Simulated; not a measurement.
C2H5SSi (charge +1): nudged elastic band

The run: nudged elastic band of C2H5SSi, charge +1. Method and program: RKS PBE/cc-pVDZ.

It belongs to a series of runs on one base structure; here: band between the two ends. Figures and captions count atoms from 1; the log counts them from 0 in places.

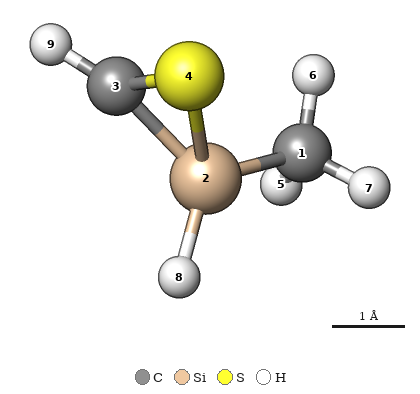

The starting structure (ball-and-stick view, seen at a tilt; atoms are numbered from 1 in the order of the input).

Key numbers:

| quantity | value |
| --- | --- |
| outcome | converged |
| barrier, forward | 0.035 eV |
| barrier, backward | 0.035 eV |
| hardware | 1 thread of Intel Xeon @ 2.70GHz, 189 GiB of memory available, shared host |
| wall time | 92 s |
| peak memory | 0.14 GiB |

The order of the saddle point was not checked.

Input:
```yaml
crystal:
  periodic: [false, false, false]
  atoms:
    - { symbol: C, position_ang: [-0.108375, 0.195727, -1.435964] }
    - { symbol: Si, position_ang: [0.275885, -0.558632, 0.216337] }
    - { symbol: C, position_ang: [-0.387354, 0.169924, 1.798796] }
    - { symbol: S, position_ang: [1.139176, 0.820411, 1.835511] }
    - { symbol: H, position_ang: [-0.906556, -0.412563, -1.914575] }
    - { symbol: H, position_ang: [-0.457679, 1.241108, -1.335339] }
    - { symbol: H, position_ang: [0.793692, 0.155622, -2.080812] }
    - { symbol: H, position_ang: [0.84534, -1.931059, 0.375966] }
    - { symbol: H, position_ang: [-1.194127, 0.319473, 2.540071] }
total_charge: 1
basis:
  gaussian: { orbitals: cc-pVDZ }
hamiltonian:
  xc: pbe
neb:
  order_check: false
  images: 5
  f_tol: 0.05
  max_iterations: 60
  initial_path: idpp
  final_atoms:
    - { symbol: C, position_ang: [-0.10862655, 0.19742528, -1.43684142] }
    - { symbol: Si, position_ang: [0.0882705, -0.61153731, 0.22196172] }
    - { symbol: C, position_ang: [-0.22191055, 0.31752794, 1.80782327] }
    - { symbol: S, position_ang: [1.43361923, 0.42701125, 1.76567962] }
    - { symbol: H, position_ang: [0.67417113, -0.18111746, -2.12614505] }
    - { symbol: H, position_ang: [-1.10205383, -0.09081822, -1.84493682] }
    - { symbol: H, position_ang: [-0.04996191, 1.30043843, -1.36480774] }
    - { symbol: H, position_ang: [0.18579181, -2.09164627, 0.40021481] }
    - { symbol: H, position_ang: [-0.89929783, 0.73272737, 2.5770426] }
```

Run as:
```bash
dft run input.yaml --threads 1 --pin off --max-ram 2048MiB --backend cpu --events-out ev --progress --plain --runs-dir out
```

Output:
```
Engine: dft, x86_64-unknown-linux-gnu
Functional definition: PBE
  parameter kappa = 0.804
  parameter beta = 0.06672455060314922
  exchange = pbe_x(kappa = kappa, mu = beta*pi^2/3)
  correlation = pbe_c(beta = beta)
1139 factors; their error is unknown
mean field evaluation 1: about -20828.9959 eV, gradient 8.9e1 eV
mean field evaluation 2: about -20781.0495 eV, gradient 1.4e2 eV
mean field evaluation 4: about -20846.2831 eV, gradient 2.8e1 eV
mean field evaluation 8: about -20848.7044 eV, gradient 1.6e-1 eV
mean field evaluation 16: about -20848.6686 eV, gradient 6.0e-4 eV
mean field -20848.66861372 eV, -766.1744398190 hartree, gradient 3.3e-5 eV, S^2 0.000000; 0 other end points of the search recorded, 0 dependent functions left out
the calculation of the forces begins
reference -20848.66864977 eV, -766.1744411439 hartree; 23, 23 occupied and 66, 66 virtual orbitals, 1139 factors
1139 factors; their error is unknown
mean field evaluation 32: about -20848.6686 eV, gradient 6.0e-3 eV
mean field -20848.66861610 eV, -766.1744399064 hartree, gradient 3.1e-5 eV, S^2 0.000000; 0 other end points of the search recorded, 0 dependent functions left out
[... from here on the field's lines of each further geometry are left out, up to the last ...]
NEB iter   1: max|band force component| = 3.010e-1 eV/Å  barrier→ = 0.0422 eV  barrier← = 0.0422 eV  CI = image 3  Δτ_max = 0.0323 Å  (197 SCF iters)
NEB iter   2: max|band force component| = 1.256e-1 eV/Å  barrier→ = 0.0356 eV  barrier← = 0.0356 eV  CI = image 3  Δτ_max = 0.0195 Å  (151 SCF iters)
NEB iter   3: max|band force component| = 8.550e-2 eV/Å  barrier→ = 0.0355 eV  barrier← = 0.0355 eV  CI = image 3  Δτ_max = 0.0113 Å  (153 SCF iters)
the calculation of the forces begins
reference -20848.65937104 eV, -766.1741001567 hartree; 23, 23 occupied and 66, 66 virtual orbitals, 1139 factors
1139 factors; their error is unknown
mean field evaluation 320: about -20848.6701 eV, gradient 1.1e-1 eV
mean field -20848.63380496 eV, -766.1731606209 hartree, gradient 7.7e-6 eV, S^2 0.000000; 1 other end points of the search recorded, 0 dependent functions left out
the calculation of the forces begins
reference -20848.63384090 eV, -766.1731619414 hartree; 23, 23 occupied and 66, 66 virtual orbitals, 1139 factors
NEB iter   4: max|band force component| = 3.432e-2 eV/Å  barrier→ = 0.0348 eV  barrier← = 0.0348 eV  CI = image 3  Δτ_max = 0.0000 Å  (287 SCF iters)
```

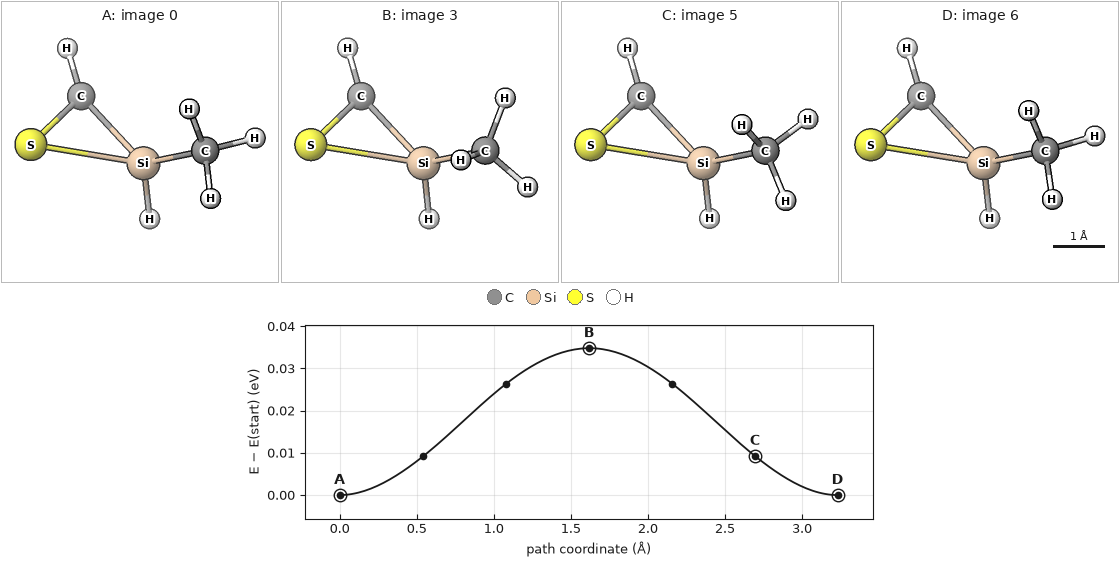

Images of the last band (counted from 0; ball-and-stick, seen at a tilt) above the energy along the path; the line is a cubic interpolation that uses the forces. The highest image is number 3, 0.035 eV above the start and 0.035 eV above the end (the climbing image); start and end have the same energy. The path is 3.23 Å long. The band converged in 4 iterations.

```
Total energy: -20848.63384090 eV, -766.1731619414 hartree
Atom 0 at    -0.278108     0.164000    -1.420242 Å, force     0.017828     0.010991     0.023215 eV/Å
Atom 1 at     0.052021    -0.620163     0.235299 Å, force     0.000517    -0.007272     0.001342 eV/Å
Atom 2 at     0.037608     0.382160     1.806045 Å, force    -0.000069     0.017832    -0.005189 eV/Å
Atom 3 at     1.676689     0.328460     1.553353 Å, force     0.002714    -0.002971     0.003942 eV/Å
Atom 4 at    -0.574067    -0.633425    -2.130908 Å, force    -0.010667    -0.001526    -0.013977 eV/Å
Atom 5 at    -1.091837     0.911433    -1.335604 Å, force    -0.013692     0.002365    -0.013162 eV/Å
Atom 6 at     0.633336     0.666366    -1.802614 Å, force     0.001544    -0.000753    -0.006002 eV/Å
Atom 7 at     0.039115    -2.095501     0.467236 Å, force     0.002600    -0.012500     0.004773 eV/Å
Atom 8 at    -0.494755     0.896683     2.627425 Å, force    -0.000775    -0.006165     0.005058 eV/Å
Dipole moment:    -0.250615     0.003468    -0.028252 e Å
this run last wrote the band of iteration 4 to [file]
```

The last band as extended XYZ (Å, eV, eV/Å):
```
9
Properties=species:S:1:pos:R:3:forces:R:3 image=0 energy=-20848.66861
C    -0.1084    0.1957   -1.4360   -0.0016  -0.0001  -0.0055
Si    0.2759   -0.5586    0.2163   -0.0057   0.0068   0.0018
C    -0.3874    0.1699    1.7988    0.0055   0.0030  -0.0034
S     1.1392    0.8204    1.8355   -0.0006  -0.0065  -0.0009
H    -0.9066   -0.4126   -1.9146    0.0064   0.0007   0.0036
H    -0.4577    1.2411   -1.3353    0.0053  -0.0026  -0.0032
H     0.7937    0.1556   -2.0808   -0.0096  -0.0006   0.0065
H     0.8453   -1.9311    0.3760    0.0024   0.0031   0.0011
H    -1.1941    0.3195    2.5401   -0.0022  -0.0038  -0.0001
9
Properties=species:S:1:pos:R:3:forces:R:3 image=1 energy=-20848.65947
C    -0.1666    0.1830   -1.4329    0.0008  -0.0039  -0.0006
Si    0.1981   -0.5875    0.2174    0.0000  -0.0034   0.0047
C    -0.2571    0.2550    1.8166    0.0010   0.0041  -0.0027
S     1.3450    0.6824    1.7471   -0.0042   0.0056   0.0031
H    -0.8091   -0.5218   -2.0027   -0.0146   0.0065   0.0041
H    -0.6851    1.1545   -1.3254    0.0104   0.0105  -0.0002
H     0.7784    0.3213   -1.9978    0.0018  -0.0117  -0.0077
H     0.5848   -2.0216    0.3802    0.0103   0.0010  -0.0012
H    -0.9884    0.5347    2.5975   -0.0053  -0.0087   0.0006
9
Properties=species:S:1:pos:R:3:forces:R:3 image=2 energy=-20848.64225
C    -0.2251    0.1717   -1.4273    0.0252   0.0009   0.0265
Si    0.1224   -0.6108    0.2242    0.0036  -0.0088  -0.0023
C    -0.1137    0.3238    1.8188   -0.0069   0.0325  -0.0091
S     1.5251    0.5201    1.6479    0.0004  -0.0021   0.0084
H    -0.6968   -0.5941   -2.0765   -0.0312  -0.0003  -0.0105
H    -0.8980    1.0441   -1.3219   -0.0050   0.0151  -0.0107
H     0.7244    0.4945   -1.9016    0.0040  -0.0101  -0.0112
H     0.3151   -2.0799    0.4126    0.0149  -0.0101   0.0001
H    -0.7534    0.7307    2.6238   -0.0050  -0.0171   0.0088
9
Properties=species:S:1:pos:R:3:forces:R:3 image=3 energy=-20848.63381
C    -0.2781    0.1640   -1.4202    0.0178   0.0110   0.0232
Si    0.0520   -0.6202    0.2353    0.0005  -0.0073   0.0013
C     0.0376    0.3822    1.8060   -0.0001   0.0178  -0.0052
S     1.6767    0.3285    1.5534    0.0027  -0.0030   0.0039
H    -0.5741   -0.6334   -2.1309   -0.0107  -0.0015  -0.0140
H    -1.0918    0.9114   -1.3356   -0.0137   0.0024  -0.0132
H     0.6333    0.6664   -1.8026    0.0015  -0.0008  -0.0060
H     0.0391   -2.0955    0.4672    0.0026  -0.0125   0.0048
H    -0.4948    0.8967    2.6274   -0.0008  -0.0062   0.0051
9
Properties=species:S:1:pos:R:3:forces:R:3 image=4 energy=-20848.64221
C    -0.3264    0.1634   -1.4106    0.0038   0.0155   0.0258
Si   -0.0174   -0.6149    0.2502   -0.0002  -0.0089   0.0035
C     0.1943    0.4203    1.7849    0.0029   0.0154  -0.0063
S     1.7932    0.1209    1.4569    0.0032  -0.0094   0.0020
H    -0.4429   -0.6396   -2.1649    0.0101  -0.0049  -0.0189
H    -1.2591    0.7634   -1.3661   -0.0165  -0.0106  -0.0138
H     0.5107    0.8280   -1.7015   -0.0008   0.0119  -0.0013
H    -0.2361   -2.0648    0.5352   -0.0080  -0.0086   0.0065
H    -0.2163    1.0234    2.6159    0.0056  -0.0003   0.0023
9
Properties=species:S:1:pos:R:3:forces:R:3 image=5 energy=-20848.65934
C    -0.3730    0.1711   -1.3968    0.0002   0.0031   0.0130
Si   -0.0872   -0.5959    0.2704    0.0004  -0.0077   0.0061
C     0.3522    0.4381    1.7570    0.0034   0.0082  -0.0042
S     1.8718   -0.0973    1.3591    0.0001  -0.0084   0.0010
H    -0.3048   -0.6147   -2.1754    0.0150   0.0022  -0.0105
H    -1.3966    0.6031   -1.4138   -0.0115  -0.0098  -0.0109
H     0.3593    0.9751   -1.6037   -0.0055   0.0131   0.0000
H    -0.4988   -1.9907    0.6130   -0.0090  -0.0018   0.0051
H     0.0770    1.1112    2.5901    0.0070   0.0012   0.0003
9
Properties=species:S:1:pos:R:3:forces:R:3 image=6 energy=-20848.66862
C    -0.3322    0.1650   -1.4063    0.0045   0.0040  -0.0169
Si   -0.0527   -0.5999    0.2615    0.0039   0.0077   0.0091
C     0.2492    0.4407    1.7782    0.0001  -0.0069   0.0028
S     1.8200    0.0341    1.4289   -0.0057   0.0012  -0.0061
H     0.1495   -0.4625   -2.1844   -0.0062   0.0087   0.0062
H    -1.4272    0.1805   -1.5991    0.0104  -0.0028   0.0037
H     0.0614    1.1984   -1.4547   -0.0044  -0.0081   0.0017
H    -0.3609   -2.0301    0.5640   -0.0033  -0.0050   0.0028
H    -0.1072    1.0738    2.6119    0.0007   0.0012  -0.0034
```
